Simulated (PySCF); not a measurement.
# C8H4N2Se: NMR shieldings, spin-spin couplings

Wanted: NMR shieldings, spin-spin couplings for C8H4N2Se (`N#C[Se]c1ccc(C#N)cc1`).

Computed with PySCF 2.14.0 and routines of our own; the level stands in each step. Atoms count from 0.

### Step 1. The starting structure

15 atoms, charge 0, multiplicity 1; geometry from: GFN2-xTB.

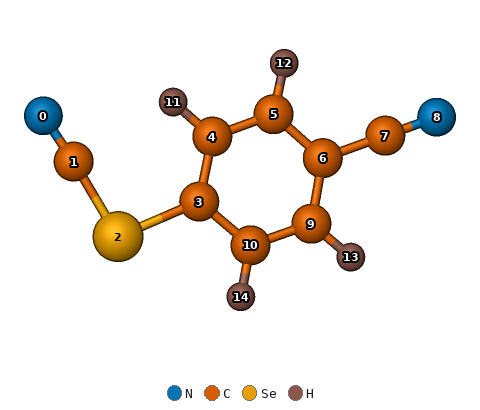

The starting geometry (nitrogen blue, carbon orange, selenium amber, hydrogen brown).

### Step 2. Optimising the geometry at PBE0-D3(BJ)/def2-SVP

The job: settings as JSON, then the geometry in Å.

```
{"job": {"xc": "PBE0", "basis": "def2-SVP", "d3": "d3bj", "grid": 1, "maxiter": 30, "shake": 0.01, "kind": "geom"}, "charge": 0, "multiplicity": 1}
N      4.210280     1.027330     0.932880
C      3.619900     0.179930     0.433790
Se     2.756240    -1.217540    -0.360660
C      1.002200    -0.566120    -0.200090
C      0.658900     0.645010     0.381210
C     -0.660220     1.059080     0.467760
C     -1.659240     0.237790    -0.038710
C     -3.003340     0.659610     0.037300
N     -4.115250     0.992660     0.125720
C     -1.354600    -0.987390    -0.619540
C     -0.043760    -1.388790    -0.697510
H      1.450820     1.283560     0.792150
H     -0.935970     2.010760     0.915690
H     -2.155220    -1.608760    -1.015770
H      0.213920    -2.344500    -1.161460
```

Command:

```
$ OMP_NUM_THREADS=1 python heavy_run.py task.json out
```

One launch serves the whole session: the jobs run in the order shown.

The program printed:

```text
step   0  E = -2816.90964201  max force = 0.030551
step   1  E = -2816.91242166  max force = 0.010615
step   2  E = -2816.91270272  max force = 0.002793
step   3  E = -2816.91273033  max force = 0.003484
step   4  E = -2816.91279180  max force = 0.001327
step   5  E = -2816.91278804  max force = 0.001327
step   6  E = -2816.91280929  max force = 0.000299
step   7  E = -2816.91281083  max force = 0.000156
optimisation converged
```

Wall time 2.8 min (1 thread of Arm Neoverse V2, shared host); peak memory 0.91 GiB.

The steps of the relaxation:

```tsv
step	energy from step 0 (eV)	largest force component (eV/Å)
0	0.0000	1.5710
1	-0.0756	0.5458
2	-0.0833	0.1436
3	-0.0840	0.1792
4	-0.0857	0.0682
5	-0.0856	0.0682
6	-0.0862	0.0154
7	-0.0862	0.0080
```

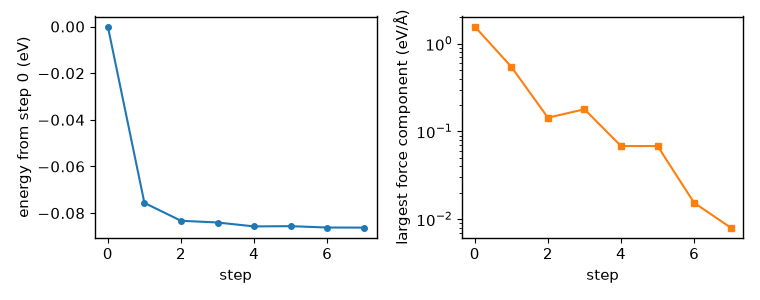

Energy and force, step by step.

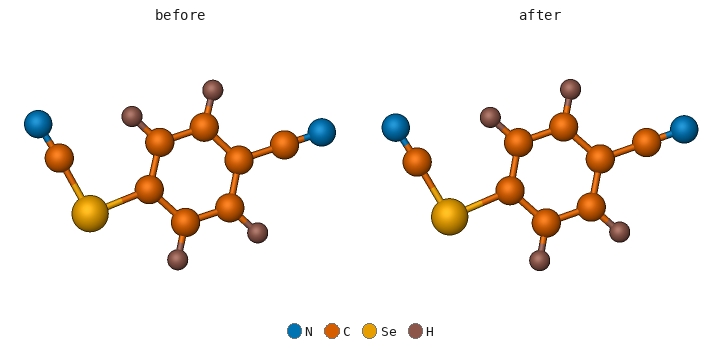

Before and after, at one scale.

Distances of close pairs at the start and the end, largest changes first:

```tsv
bond	before (Å)	after (Å)	change (Å)
Se2–C3	1.878	1.914	+0.036
C3–C10	1.421	1.399	-0.022
C6–C7	1.411	1.431	+0.020
N0–C1	1.147	1.162	+0.015
C9–C10	1.373	1.388	+0.015
C5–C6	1.389	1.402	+0.013
C6–C9	1.390	1.403	+0.013
C3–C4	1.387	1.396	+0.009
```

The end geometry stands in the next job.

```tsv
at the end point	value
point group (found at 0.08 Å tolerance)	Cs
rotational constants (GHz, main isotopes)	2.456, 0.389, 0.336
dipole moment (D)	3.66
```

### Step 3. NMR shieldings: PBE0/pcJ-1 Se:dyall-v2z, non-relativistic

The job: settings as JSON, then the geometry in Å.

```
{"job": {"kind": "hnmr", "xc": "PBE0", "basis": {"default": "pcJ-1", "Se": "dyall-v2z"}, "rel": "nr"}, "charge": 0, "multiplicity": 1}
N      4.231206     0.722037     0.947034
C      3.636223    -0.131316     0.429522
Se     2.734557    -1.492423    -0.389071
C      0.974170    -0.748388    -0.285563
C      0.694044     0.489415     0.295099
C     -0.616771     0.948846     0.322524
C     -1.651054     0.178182    -0.227169
C     -2.999505     0.656252    -0.198730
N     -4.092237     1.042722    -0.177304
C     -1.357228    -1.064732    -0.806973
C     -0.048916    -1.526996    -0.836031
H      1.491478     1.098124     0.725957
H     -0.844167     1.915836     0.774485
H     -2.160400    -1.666625    -1.235151
H      0.167490    -2.497084    -1.291075
```

Method: PBE0/pcJ-1 Se:dyall-v2z GIAO NMR shielding, non-relativistic, Gaussian nuclei, gas phase.

The program printed:

```text
non-relativistic SCF
coarse grid: 68904 points
cycle   1  E = -2817.3826663184  dE = -1.625e+01  |g| = 2.142e+00  |ddm| = 4.383e+00
cycle   2  E = -2817.0025079519  dE =  3.802e-01  |g| = 1.751e+00  |ddm| = 1.674e+00
cycle   3  E = -2817.1077045329  dE = -1.052e-01  |g| = 1.381e+00  |ddm| = 1.934e+00
cycle   4  E = -2817.4958107012  dE = -3.881e-01  |g| = 2.960e-01  |ddm| = 9.225e-01
cycle   5  E = -2817.5057414687  dE = -9.931e-03  |g| = 6.646e-02  |ddm| = 1.930e-01
cycle   6  E = -2817.5063929981  dE = -6.515e-04  |g| = 2.145e-02  |ddm| = 5.564e-02
cycle   7  E = -2817.5064952161  dE = -1.022e-04  |g| = 7.168e-03  |ddm| = 2.172e-02
cycle   8  E = -2817.5065054792  dE = -1.026e-05  |g| = 2.886e-03  |ddm| = 7.013e-03
cycle   9  E = -2817.5065072067  dE = -1.728e-06  |g| = 1.002e-03  |ddm| = 2.697e-03
final grid: 146216 points
cycle  10  E = -2817.5065430058  dE =  9.835e-07  |g| = 2.310e-03  |ddm| = 3.037e-03
cycle  11  E = -2817.5065370826  dE =  5.923e-06  |g| = 5.572e-03  |ddm| = 5.845e-03
cycle  12  E = -2817.5065442364  dE = -7.154e-06  |g| = 3.591e-04  |ddm| = 4.095e-03
cycle  13  E = -2817.5065442691  dE = -3.270e-08  |g| = 3.726e-05  |ddm| = 3.110e-04
cycle  14  E = -2817.5065442694  dE = -3.056e-10  |g| = 8.818e-06  |ddm| = 3.486e-05
converged SCF energy = -2817.5065442694
check of the scalar solution
cycle   1  E = -2817.5065442694  dE = -2.818e+03  |FDS-SDF| = 8.818e-06
cycle   2  E = -2817.5065442694  dE =  7.276e-12  |FDS-SDF| = 1.397e-05
converged, E = -2817.5065442694

Field gradients (au) and densities at the nuclei (bohr^-3)
atom        Vxx        Vyy        Vzz        centre      nuclear mean
  0 N      0.2531     0.6642    -0.9173        204.158        204.152
  1 C      0.0895     0.1246    -0.2141        125.605        125.603
  2 Se     0.8394     5.4461    -6.2855      26786.902      26766.527
  3 C      0.1448     0.1531    -0.2980        125.335        125.333
  4 C     -0.0925    -0.1681     0.2606        125.291        125.288
  5 C     -0.1351    -0.1789     0.3140        125.317        125.314
  6 C      0.0634     0.1366    -0.2000        125.222        125.220
  7 C      0.1629     0.1654    -0.3283        125.608        125.605
  8 N      0.4116     0.5079    -0.9195        204.104        204.098
  9 C     -0.1336    -0.1712     0.3048        125.313        125.310
 10 C     -0.0927    -0.1396     0.2323        125.281        125.278
 11 H     -0.1279    -0.1586     0.2865          0.468          0.468
 12 H     -0.1343    -0.1578     0.2920          0.470          0.470
 13 H     -0.1343    -0.1584     0.2928          0.471          0.471
 14 H     -0.1288    -0.1627     0.2915          0.471          0.471

Core orbital energies (eV)
atom   shell        mean    spread
  2 Se 1s       -12361.834   0.000
  2 Se 2s        -1585.219   0.000
  2 Se 3s         -216.686   0.000
  2 Se 4s          -22.026   0.000
  2 Se 2p        -1422.162   0.113
  2 Se 3p         -160.151   0.411
  2 Se 3d          -60.158   0.408

Shielding tensors (ppm)
atom      isotropic    diamagn.    paramagn.     s11        s22        s33       span
  0 N      -113.83      337.94     -451.76    -323.39    -257.27     239.18     562.57
  1 C        69.35      262.52     -193.17     -49.64     -36.43     294.12     343.76
  2 Se     1473.86     2996.37    -1522.51    1018.95    1366.35    2036.28    1017.33
  3 C        38.42      256.50     -218.08     -50.44      23.85     141.86     192.29
  4 C        50.05      254.03     -203.98     -56.30      36.55     169.90     226.20
  5 C        41.73      250.72     -208.98     -65.94      22.67     168.47     234.42
  6 C        65.33      253.11     -187.79     -36.42      64.78     167.63     204.04
  7 C        60.99      257.55     -196.56     -62.18     -48.09     293.25     355.43
  8 N       -59.55      340.85     -400.41    -218.60    -194.60     234.54     453.13
  9 C        43.51      249.90     -206.40     -62.95      24.40     169.07     232.02
 10 C        52.58      252.24     -199.66     -56.34      44.59     169.50     225.84
 11 H        23.34       34.57      -11.23      17.90      22.33      29.79      11.89
 12 H        23.49       30.90       -7.41      19.61      23.52      27.33       7.72
 13 H        23.63       28.89       -5.27      19.80      24.03      27.06       7.26
 14 H        24.07       29.69       -5.61      19.11      23.31      29.79      10.68
```

Run time: 3.1 min. Hardware: 1 thread of Arm Neoverse V2, shared host; peak memory 2 GiB.

### Step 4. Spin-spin couplings: PBE0/pcJ-1 Se:dyall-v2z, non-relativistic

Settings changed since step 3:

```diff
@@ -1,2 +1,2 @@
-{"job": {"kind": "hnmr", "xc": "PBE0", "basis": {"default": "pcJ-1", "Se": "dyall-v2z"}, "rel": "nr"}, "charge": 0, "multiplicity": 1}
+{"job": {"kind": "hj", "xc": "PBE0", "basis": {"default": "pcJ-1", "Se": "dyall-v2z"}, "rel": "nr", "atoms": [2]}, "charge": 0, "multiplicity": 1}
 N      4.231206     0.722037     0.947034
```

Level: PBE0/pcJ-1 Se:dyall-v2z indirect spin-spin coupling, non-relativistic, Gaussian nuclei, gas phase.

The program printed:

```text
non-relativistic SCF
coarse grid: 68904 points
cycle   1  E = -2817.3826663184  dE = -1.625e+01  |g| = 2.142e+00  |ddm| = 4.383e+00
cycle   2  E = -2817.0025079519  dE =  3.802e-01  |g| = 1.751e+00  |ddm| = 1.674e+00
cycle   3  E = -2817.1077045329  dE = -1.052e-01  |g| = 1.381e+00  |ddm| = 1.934e+00
cycle   4  E = -2817.4958107012  dE = -3.881e-01  |g| = 2.960e-01  |ddm| = 9.225e-01
cycle   5  E = -2817.5057414687  dE = -9.931e-03  |g| = 6.646e-02  |ddm| = 1.930e-01
cycle   6  E = -2817.5063929981  dE = -6.515e-04  |g| = 2.145e-02  |ddm| = 5.564e-02
cycle   7  E = -2817.5064952161  dE = -1.022e-04  |g| = 7.168e-03  |ddm| = 2.172e-02
cycle   8  E = -2817.5065054792  dE = -1.026e-05  |g| = 2.886e-03  |ddm| = 7.013e-03
cycle   9  E = -2817.5065072067  dE = -1.728e-06  |g| = 1.002e-03  |ddm| = 2.697e-03
final grid: 146216 points
cycle  10  E = -2817.5065430058  dE =  9.835e-07  |g| = 2.310e-03  |ddm| = 3.037e-03
cycle  11  E = -2817.5065370826  dE =  5.923e-06  |g| = 5.572e-03  |ddm| = 5.845e-03
cycle  12  E = -2817.5065442364  dE = -7.154e-06  |g| = 3.591e-04  |ddm| = 4.095e-03
cycle  13  E = -2817.5065442691  dE = -3.270e-08  |g| = 3.726e-05  |ddm| = 3.110e-04
cycle  14  E = -2817.5065442694  dE = -3.056e-10  |g| = 8.818e-06  |ddm| = 3.486e-05
converged SCF energy = -2817.5065442694
two-component SCF
cycle   1  E = -2817.5065442694  dE = -2.818e+03  |FDS-SDF| = 8.818e-06
cycle   2  E = -2817.5065442694  dE =  6.366e-12  |FDS-SDF| = 1.397e-05
converged, E = -2817.5065442694

Indirect spin-spin couplings
  i        j     bonds      J/Hz   K/1e19 T2/J   anisotropy/Hz
  2  77Se   0  15N    2       30.67     -131.46        28.0
  2  77Se   1  13C    1     -226.61     -391.55       264.8
  2  77Se   3  13C    1     -106.71     -184.37       158.2
  2  77Se   4  13C    2       -6.76      -11.68       -24.3
  2  77Se   5  13C    3       -1.73       -2.99        12.8
  2  77Se   6  13C    4        1.22        2.10         8.8
  2  77Se   7  13C    5        0.55        0.95        -3.6
  2  77Se   8  15N    6       -0.59        2.53        -1.5
  2  77Se   9  13C    3       11.13       19.22        11.5
  2  77Se  10  13C    2       43.64       75.41       -14.2
  2  77Se  11   1H    3        2.70        1.17         9.0
  2  77Se  12   1H    4        0.35        0.15         2.1
  2  77Se  13   1H    4        2.74        1.19         1.7
  2  77Se  14   1H    3       11.99        5.21         9.3
```

It took 7 min on 1 thread of Arm Neoverse V2, shared host; peak memory 1.8 GiB.

### Step 5. NMR shieldings: PBE0/pcJ-1 Se:dyall-v2z, spin-free

Settings changed since step 4:

```diff
@@ -1,2 +1,2 @@
-{"job": {"kind": "hj", "xc": "PBE0", "basis": {"default": "pcJ-1", "Se": "dyall-v2z"}, "rel": "nr", "atoms": [2]}, "charge": 0, "multiplicity": 1}
+{"job": {"kind": "hnmr", "xc": "PBE0", "basis": {"default": "pcJ-1", "Se": "dyall-v2z"}, "rel": "sf"}, "charge": 0, "multiplicity": 1}
 N      4.231206     0.722037     0.947034
```

Method: PBE0/pcJ-1 Se:dyall-v2z GIAO NMR shielding, spin-free X2C, Gaussian nuclei, gas phase.

The program printed:

```text
spin-free SCF
coarse grid: 68904 points
cycle   1  E = -2845.9515657133  dE =  1.825e+00  |g| = 6.359e-01  |ddm| = 4.339e+00
cycle   2  E = -2845.6029667102  dE =  3.486e-01  |g| = 1.394e+00  |ddm| = 1.574e+00
cycle   3  E = -2846.0376529293  dE = -4.347e-01  |g| = 1.313e-01  |ddm| = 1.092e+00
cycle   4  E = -2846.0399089391  dE = -2.256e-03  |g| = 8.934e-02  |ddm| = 1.530e-01
cycle   5  E = -2846.0414099789  dE = -1.501e-03  |g| = 2.388e-02  |ddm| = 7.103e-02
cycle   6  E = -2846.0415115165  dE = -1.015e-04  |g| = 9.778e-03  |ddm| = 2.132e-02
cycle   7  E = -2846.0415311092  dE = -1.959e-05  |g| = 2.358e-03  |ddm| = 8.287e-03
cycle   8  E = -2846.0415318333  dE = -7.241e-07  |g| = 1.255e-03  |ddm| = 2.755e-03
final grid: 146216 points
cycle   9  E = -2846.0416985249  dE =  1.139e-06  |g| = 2.527e-03  |ddm| = 3.779e-03
cycle  10  E = -2846.0416930686  dE =  5.456e-06  |g| = 5.118e-03  |ddm| = 6.789e-03
cycle  11  E = -2846.0417001259  dE = -7.057e-06  |g| = 5.412e-04  |ddm| = 4.622e-03
cycle  12  E = -2846.0417001742  dE = -4.823e-08  |g| = 2.644e-04  |ddm| = 5.199e-04
cycle  13  E = -2846.0417001884  dE = -1.426e-08  |g| = 6.607e-05  |ddm| = 1.815e-04
cycle  14  E = -2846.0417001893  dE = -8.413e-10  |g| = 6.161e-06  |ddm| = 4.920e-05
converged SCF energy = -2846.0417001893
check of the scalar solution
cycle   1  E = -2846.0417001893  dE = -2.846e+03  |FDS-SDF| = 6.161e-06
cycle   2  E = -2846.0417001893  dE =  7.367e-11  |FDS-SDF| = 7.168e-06
converged, E = -2846.0417001893

Field gradients (au) and densities at the nuclei (bohr^-3)
atom        Vxx        Vyy        Vzz        centre      nuclear mean
  0 N      0.2519     0.6611    -0.9129        205.450        205.445
  1 C      0.0895     0.1244    -0.2139        126.183        126.181
  2 Se     0.9915     5.7136    -6.7051      36601.396      36553.146
  3 C      0.1457     0.1536    -0.2993        125.911        125.909
  4 C     -0.0924    -0.1679     0.2603        125.863        125.861
  5 C     -0.1350    -0.1789     0.3138        125.889        125.887
  6 C      0.0641     0.1355    -0.1997        125.794        125.792
  7 C      0.1629     0.1653    -0.3282        126.182        126.180
  8 N      0.4105     0.5079    -0.9183        205.396        205.391
  9 C     -0.1336    -0.1705     0.3041        125.885        125.883
 10 C     -0.0924    -0.1380     0.2304        125.853        125.850
 11 H     -0.1279    -0.1584     0.2863          0.468          0.468
 12 H     -0.1342    -0.1577     0.2919          0.470          0.470
 13 H     -0.1342    -0.1584     0.2926          0.471          0.471
 14 H     -0.1288    -0.1627     0.2915          0.471          0.471
without picture change
  2 Se                          -6.9192                     58353.401

Core orbital energies (eV)
atom   shell        mean    spread
  2 Se 1s       -12553.266   0.000
  2 Se 2s        -1629.420   0.000
  2 Se 3s         -223.995   0.000
  2 Se 4s          -22.443   0.000
  2 Se 2p        -1432.172   0.114
  2 Se 3p         -161.704   0.414
  2 Se 3d          -58.793   0.418

Shielding tensors (ppm)
atom      isotropic    diamagn.    paramagn.     s11        s22        s33       span
  0 N      -112.55      338.03     -450.58    -321.01    -256.60     239.95     560.96
  1 C        68.58      262.45     -193.87     -50.84     -37.47     294.04     344.89
  2 Se     1440.35     3009.15    -1568.80     982.06    1344.40    1994.59    1012.54
  3 C        36.45      256.84     -220.39     -50.98      20.47     139.88     190.86
  4 C        50.04      254.17     -204.14     -56.07      36.68     169.50     225.57
  5 C        41.70      250.81     -209.11     -65.89      22.78     168.23     234.12
  6 C        65.36      253.22     -187.85     -36.36      64.92     167.53     203.89
  7 C        60.98      257.61     -196.63     -62.22     -48.15     293.29     355.51
  8 N       -59.48      340.89     -400.38    -218.74    -194.38     234.66     453.40
  9 C        43.55      249.98     -206.43     -62.76      24.50     168.89     231.65
 10 C        53.12      252.38     -199.26     -55.30      44.89     169.77     225.06
 11 H        23.33       34.59      -11.26      17.91      22.33      29.76      11.85
 12 H        23.49       30.91       -7.42      19.62      23.52      27.32       7.70
 13 H        23.62       28.89       -5.27      19.80      24.03      27.04       7.25
 14 H        24.07       29.68       -5.61      19.14      23.35      29.73      10.58
```

It took 3.5 min on 1 thread of Arm Neoverse V2, shared host; peak memory 2 GiB.

### Step 6. Shieldings side by side

```tsv
run	Se2	C3	N0	C1	C10	N8	C9	time
step 3, PBE0/pcJ-1 Se:dyall-v2z, non-relativistic	1473.9	38.4	-113.8	69.3	52.6	-59.6	43.5	3.1 min
step 5, PBE0/pcJ-1 Se:dyall-v2z, spin-free	1440.4	36.5	-112.6	68.6	53.1	-59.5	43.5	3.5 min
```

### Step 7. What came out

| quantity | value |
| --- | --- |
| point group | Cs |
| rotational constants (main isotopes) | 2.46, 0.39, 0.34 GHz |
| shieldings (step 3, PBE0/pcJ-1 Se:dyall-v2z, non-relativistic) | N0 -113.8, C1 69.3, Se2 1473.9, C3 38.4, C4 50.0, C5 41.7, C6 65.3, C7 61.0, N8 -59.6, C9 43.5, C10 52.6 ppm |
| largest reduced coupling (step 4, PBE0/pcJ-1 Se:dyall-v2z, non-relativistic) | Se2–C1: J = -226.6 Hz, K = -392·10¹⁹ T²/J |
| shieldings (step 5, PBE0/pcJ-1 Se:dyall-v2z, spin-free) | N0 -112.6, C1 68.6, Se2 1440.4, C3 36.5, C4 50.0, C5 41.7, C6 65.4, C7 61.0, N8 -59.5, C9 43.5, C10 53.1 ppm |

What this shows: The optimisation took 7 steps and gained 0.086 eV; among the close pairs (by a distance rule), Se2–C3 changed most, from 1.878 to 1.914 Å. No frequency check was run at this level, so the end point may be a saddle. In step 3, Se2 has the widest tensor, 1017 ppm. Se2 moves most between the runs, by 34 ppm; the labels say what changes from run to run.
